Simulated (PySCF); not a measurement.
# C₇H₉FO− (doublet): open-shell or spin-flip excitations

Aim: compute the open-shell or spin-flip excitations of C₇H₉FO− (doublet) (`C=C1C=C(C)[C@H](CF)O1`).

Computed with PySCF 2.14.0 and routines of our own; the level stands in each step. Atoms count from 0.

### 1 The starting structure

18 atoms, charge -1, multiplicity 2; geometry from: GFN2-xTB.

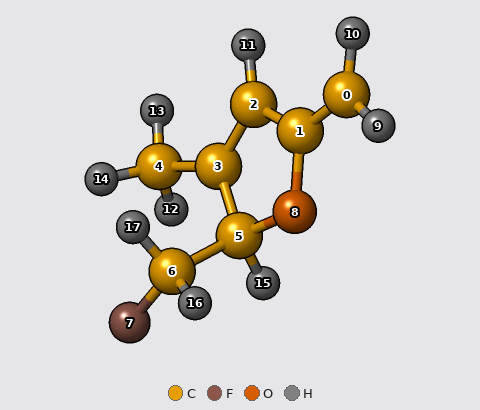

The starting geometry (carbon amber, fluorine brown, oxygen orange, hydrogen grey).

### 2 Open-shell or spin-flip excitations: unrestricted TDDFT B3LYP/def2-SVP in N,N-dimethylformamide

Job settings and geometry (Å):

```
{"job": {"kind": "uabs", "xc": "B3LYP", "basis": "def2-SVP", "nstates": 10, "tda": false, "solvent": "N,N-dimethylformamide", "pol": false}, "charge": -1, "multiplicity": 2}
C      2.957836    -0.813196     0.013929
C      1.669989    -0.368129    -0.148295
C      1.079558     0.886553    -0.003759
C     -0.290735     0.804310    -0.307791
C     -1.350065     1.838805    -0.181403
C     -0.583423    -0.642738    -0.522298
C     -1.441045    -1.307270     0.604879
F     -2.802639    -1.159628     0.397783
O      0.666585    -1.298442    -0.532399
H      3.218081    -1.843783    -0.145504
H      3.739861    -0.124315     0.280843
H      1.612970     1.786860     0.248007
H     -2.021962     1.835689    -1.050717
H     -0.894861     2.827218    -0.106990
H     -1.991992     1.700411     0.705946
H     -1.119256    -0.871724    -1.470780
H     -1.243273    -2.384423     0.630325
H     -1.214387    -0.859883     1.576568
```

Level: unrestricted TDDFT B3LYP/def2-SVP, vertical, IEF-PCM N,N-dimethylformamide (non-equilibrium linear response), core orbitals frozen in the response.

Command:

```sh
$ OMP_NUM_THREADS=1 python excited_run.py task.json out
```

This one command runs all jobs of the session in turn.

The log of the run:

```text
coarse grid: 15360 points
cycle   1  E = -446.6575117797  dE =  1.116e+00  |g| = 5.889e-01  |ddm| = 3.378e+00
cycle   2  E = -446.5799372998  dE =  7.757e-02  |g| = 7.627e-01  |ddm| = 1.605e+00
cycle   3  E = -446.8102442491  dE = -2.303e-01  |g| = 9.344e-02  |ddm| = 9.050e-01
cycle   4  E = -446.8137516694  dE = -3.507e-03  |g| = 2.942e-02  |ddm| = 1.282e-01
cycle   5  E = -446.8141396396  dE = -3.880e-04  |g| = 9.616e-03  |ddm| = 3.944e-02
cycle   6  E = -446.8141823701  dE = -4.273e-05  |g| = 3.978e-03  |ddm| = 1.625e-02
cycle   7  E = -446.8141921955  dE = -9.825e-06  |g| = 1.056e-03  |ddm| = 7.100e-03
final grid: 149616 points
cycle   8  E = -446.9014318777  dE = -4.772e-05  |g| = 5.837e-03  |ddm| = 2.961e-02
cycle   9  E = -446.9014200668  dE =  1.181e-05  |g| = 8.243e-03  |ddm| = 1.448e-02
cycle  10  E = -446.9014464418  dE = -2.638e-05  |g| = 8.132e-04  |ddm| = 7.928e-03
cycle  11  E = -446.9014467281  dE = -2.863e-07  |g| = 1.642e-04  |ddm| = 1.020e-03
cycle  12  E = -446.9014467470  dE = -1.890e-08  |g| = 1.091e-04  |ddm| = 3.552e-04
cycle  13  E = -446.9014467541  dE = -7.073e-09  |g| = 3.412e-05  |ddm| = 2.107e-04
cycle  14  E = -446.9014467555  dE = -1.392e-09  |g| = 1.268e-05  |ddm| = 1.153e-04
cycle  15  E = -446.9014467556  dE = -1.082e-10  |g| = 5.012e-06  |ddm| = 3.201e-05
converged SCF energy = -446.9014467556

<S^2> of the reference = 0.7572 (exact 0.7500)

Excitations
state   eV       nm        f      <S^2>   main configurations
  1   2.6877    461.3   0.00442   0.762   Ha->La 0.99
  2   3.0743    403.3   0.00594   0.779   Ha->L+1a 0.75, Hb->Lb 0.10, Ha->L+3a 0.09
  3   3.2360    383.1   0.00749   0.793   Ha->L+3a 0.57, Hb->Lb 0.19, Ha->L+1a 0.15
  4   3.4469    359.7   0.00594   0.770   Ha->L+2a 0.78, Ha->L+4a 0.12
  5   3.6688    337.9   0.00941   0.767   Ha->L+4a 0.80, Ha->L+2a 0.11
  6   3.9024    317.7   0.33940   0.799   Hb->Lb 0.48, Ha->L+3a 0.24, Ha->L+6a 0.10, Ha->L+5a 0.09
  7   3.9129    316.9   0.02986   0.800   Ha->L+5a 0.89
  8   4.2668    290.6   0.17877   0.789   Ha->L+6a 0.80, Hb->Lb 0.14
  9   4.6568    266.2   0.00254   0.783   Ha->L+7a 0.88, Ha->L+8a 0.11
 10   4.7810    259.3   0.00835   0.773   Ha->L+8a 0.85, Ha->L+7a 0.11
```

It took 79 s on 1 thread of Arm Neoverse V1, shared host; peak memory 0.83 GiB.

In short:

```csv
quantity,value
⟨S²⟩,0.757
```

Löwdin spin populations:

C0 0.23; C1 0.07; C2 0.12; C3 0.45; C4 -0.01; C5 0.00; C6 0.03; F7 0.00; O8 0.01; H9 0.00; H10 0.00; H11 0.00; H12 0.02; H13 0.00; H14 0.04; H15 0.02; H16 0.01; H17 0.00

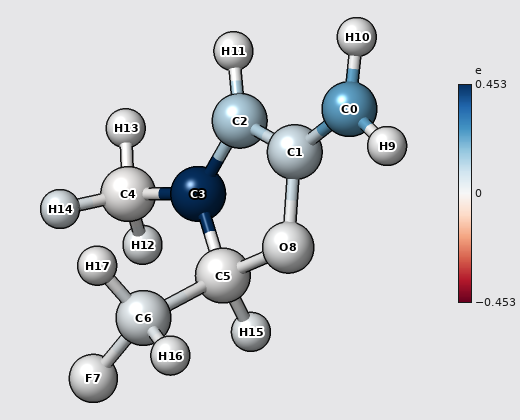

Löwdin spin populations, as colours on the atoms.

### 3 Open-shell or spin-flip excitations: unrestricted TDDFT B3LYP/def2-SVP

Settings changed since step 2:

```diff
@@ -1,2 +1,2 @@
-{"job": {"kind": "uabs", "xc": "B3LYP", "basis": "def2-SVP", "nstates": 10, "tda": false, "solvent": "N,N-dimethylformamide", "pol": false}, "charge": -1, "multiplicity": 2}
+{"job": {"kind": "uabs", "xc": "B3LYP", "basis": "def2-SVP", "nstates": 10, "tda": false}, "charge": -1, "multiplicity": 2}
 C      2.957836    -0.813196     0.013929
```

Method: unrestricted TDDFT B3LYP/def2-SVP, vertical, gas phase, core orbitals frozen in the response.

The log of the run:

```text
coarse grid: 15360 points
cycle   1  E = -446.5615104596  dE =  1.212e+00  |g| = 6.033e-01  |ddm| = 3.378e+00
cycle   2  E = -446.4477776437  dE =  1.137e-01  |g| = 8.165e-01  |ddm| = 2.426e+00
cycle   3  E = -446.7294068150  dE = -2.816e-01  |g| = 9.546e-02  |ddm| = 1.571e+00
cycle   4  E = -446.7328138595  dE = -3.407e-03  |g| = 3.880e-02  |ddm| = 1.541e-01
cycle   5  E = -446.7334675326  dE = -6.537e-04  |g| = 1.234e-02  |ddm| = 6.215e-02
cycle   6  E = -446.7335413030  dE = -7.377e-05  |g| = 4.830e-03  |ddm| = 2.824e-02
cycle   7  E = -446.7335551651  dE = -1.386e-05  |g| = 1.489e-03  |ddm| = 1.013e-02
cycle   8  E = -446.7335570282  dE = -1.863e-06  |g| = 1.157e-03  |ddm| = 5.730e-03
final grid: 149616 points
cycle   9  E = -446.8208653366  dE = -4.475e-05  |g| = 5.793e-03  |ddm| = 2.973e-02
cycle  10  E = -446.8208442576  dE =  2.108e-05  |g| = 9.046e-03  |ddm| = 1.990e-02
cycle  11  E = -446.8208806660  dE = -3.641e-05  |g| = 1.049e-03  |ddm| = 1.241e-02
cycle  12  E = -446.8208812359  dE = -5.699e-07  |g| = 2.165e-04  |ddm| = 1.655e-03
cycle  13  E = -446.8208812581  dE = -2.227e-08  |g| = 1.108e-04  |ddm| = 4.417e-04
cycle  14  E = -446.8208812652  dE = -7.031e-09  |g| = 2.877e-05  |ddm| = 2.426e-04
cycle  15  E = -446.8208812661  dE = -9.572e-10  |g| = 1.813e-05  |ddm| = 1.085e-04
converged SCF energy = -446.8208812661

Static polarisability (au): isotropic 97.863, principal 59.008 87.655 146.924

<S^2> of the reference = 0.7571 (exact 0.7500)

Excitations
state   eV       nm        f      <S^2>   main configurations
  1   1.9948    621.5   0.00331   0.761   Ha->La 0.99
  2   2.6897    461.0   0.00824   0.764   Ha->L+1a 0.90, Ha->L+2a 0.09
  3   2.9273    423.5   0.00200   0.770   Ha->L+2a 0.48, Ha->L+3a 0.44
  4   3.0232    410.1   0.01438   0.767   Ha->L+3a 0.40, Ha->L+2a 0.27, Ha->L+4a 0.24
  5   3.1492    393.7   0.00304   0.784   Ha->L+4a 0.41, Hb->Lb 0.18, Ha->L+2a 0.16, Ha->L+3a 0.14
  6   3.5315    351.1   0.06665   0.785   Ha->L+4a 0.30, Hb->Lb 0.28, Ha->L+6a 0.23, Ha->L+5a 0.14
  7   3.6339    341.2   0.01235   0.792   Ha->L+5a 0.83, Ha->L+6a 0.08
  8   4.1283    300.3   0.16109   0.790   Ha->L+6a 0.43, Ha->L+7a 0.24, Hb->Lb 0.20, Ha->L+8a 0.09
  9   4.2138    294.2   0.17187   0.785   Ha->L+7a 0.73, Hb->Lb 0.11
 10   4.2249    293.5   0.05270   0.795   Ha->L+8a 0.84
```

Run time: 88 s. Hardware: 1 thread of Arm Neoverse V1, shared host; peak memory 0.69 GiB.

Warnings kept with the result: the highest occupied orbital has positive energy: the anion is not bound at this level.

Key values:

```csv
quantity,value
⟨S²⟩,0.757
```

### 4 Open-shell or spin-flip excitations: unrestricted TDA M06/def2-SVP in chloroform

Settings changed since step 3:

```diff
@@ -1,2 +1,2 @@
-{"job": {"kind": "uabs", "xc": "B3LYP", "basis": "def2-SVP", "nstates": 10, "tda": false}, "charge": -1, "multiplicity": 2}
+{"job": {"kind": "uabs", "xc": "M06", "basis": "def2-SVP", "nstates": 10, "tda": true, "solvent": "chloroform", "scf": {"damp": 0.2, "fallback": true}}, "charge": -1, "multiplicity": 2}
 C      2.957836    -0.813196     0.013929
```

With the program's defaults for keys left out, this is: unrestricted TDA M06/def2-SVP, vertical, IEF-PCM chloroform (non-equilibrium linear response), core orbitals frozen in the response.

The log of the run:

```text
damping 0.20 in the first 6 cycles
final grid: 149616 points
cycle   1  E = -446.4520931497  dE =  1.267e+00  |g| = 5.765e-01  |ddm| = 3.327e+00
cycle   2  E = -446.5226995400  dE = -7.061e-02  |g| = 4.579e-01  |ddm| = 1.200e+00
cycle   3  E = -446.5468214800  dE = -2.412e-02  |g| = 3.991e-01  |ddm| = 8.206e-01
cycle   4  E = -446.5542477732  dE = -7.426e-03  |g| = 3.785e-01  |ddm| = 6.435e-01
cycle   5  E = -446.5576297545  dE = -3.382e-03  |g| = 3.687e-01  |ddm| = 5.953e-01
cycle   6  E = -446.4893513030  dE =  6.828e-02  |g| = 5.694e-01  |ddm| = 7.564e-01
cycle   7  E = -446.3535228991  dE =  1.358e-01  |g| = 8.401e-01  |ddm| = 1.090e+00
cycle   8  E = -446.6052067019  dE = -2.517e-01  |g| = 3.465e-02  |ddm| = 6.230e-01
cycle   9  E = -446.6054735032  dE = -2.668e-04  |g| = 2.397e-02  |ddm| = 6.363e-02
cycle  10  E = -446.6057206050  dE = -2.471e-04  |g| = 2.637e-03  |ddm| = 3.066e-02
cycle  11  E = -446.6057239143  dE = -3.309e-06  |g| = 8.921e-04  |ddm| = 4.296e-03
cycle  12  E = -446.6057243422  dE = -4.278e-07  |g| = 3.393e-04  |ddm| = 1.610e-03
cycle  13  E = -446.6057244084  dE = -6.624e-08  |g| = 1.010e-04  |ddm| = 5.221e-04
cycle  14  E = -446.6057244220  dE = -1.363e-08  |g| = 4.044e-05  |ddm| = 3.586e-04
cycle  15  E = -446.6057244248  dE = -2.792e-09  |g| = 2.375e-05  |ddm| = 1.692e-04
cycle  16  E = -446.6057244254  dE = -5.639e-10  |g| = 6.099e-06  |ddm| = 7.373e-05
converged SCF energy = -446.6057244254

Static polarisability (au): isotropic 118.959, principal 68.303 99.528 189.045

<S^2> of the reference = 0.7565 (exact 0.7500)

Excitations
state   eV       nm        f      <S^2>   main configurations
  1   2.8463    435.6   0.00255   0.762   Ha->La 0.98
  2   3.1567    392.8   0.00576   0.777   Ha->L+1a 0.65, Ha->L+2a 0.20, Hb->Lb 0.10
  3   3.3134    374.2   0.01131   0.792   Ha->L+3a 0.57, Hb->Lb 0.25, Ha->L+1a 0.09
  4   3.5545    348.8   0.00856   0.763   Ha->L+2a 0.61, Ha->L+1a 0.23
  5   3.6910    335.9   0.01068   0.769   Ha->L+4a 0.53, Ha->L+2a 0.16, Ha->L+3a 0.14, Ha->L+6a 0.12
  6   4.0153    308.8   0.31787   0.793   Hb->Lb 0.33, Ha->L+4a 0.28, Ha->L+3a 0.17, Ha->L+5a 0.09
  7   4.0653    305.0   0.04369   0.801   Ha->L+5a 0.88
  8   4.3727    283.5   0.30930   0.793   Ha->L+6a 0.72, Hb->Lb 0.18
  9   4.6955    264.0   0.00308   0.784   Ha->L+7a 0.79, Ha->L+8a 0.18
 10   4.8382    256.3   0.01504   0.771   Ha->L+8a 0.71, Ha->L+7a 0.17
```

It took 2.4 min on 1 thread of Arm Neoverse V1, shared host; peak memory 1 GiB.

Key values:

```csv
quantity,value
⟨S²⟩,0.756
```

### 5 Outcome

| quantity | value |
| --- | --- |
| lowest and brightest state of nearly pure spin, of 10 (step 2, unrestricted TDDFT B3LYP/def2-SVP in N,N-dimethylformamide) | 2.69 eV; 3.90 eV, f = 0.339 |
| lowest and brightest state of nearly pure spin, of 10 (step 3, unrestricted TDDFT B3LYP/def2-SVP) | 1.99 eV; 4.21 eV, f = 0.172 |
| lowest and brightest state of nearly pure spin, of 10 (step 4, unrestricted TDA M06/def2-SVP in chloroform) | 2.85 eV; 4.02 eV, f = 0.318 |

What this shows: For an anion in the gas phase, states above the energy of detachment are held by the basis alone, so excitations and responses hang on it. The lowest state of nearly pure spin runs from 1.99 to 2.85 eV over the runs.
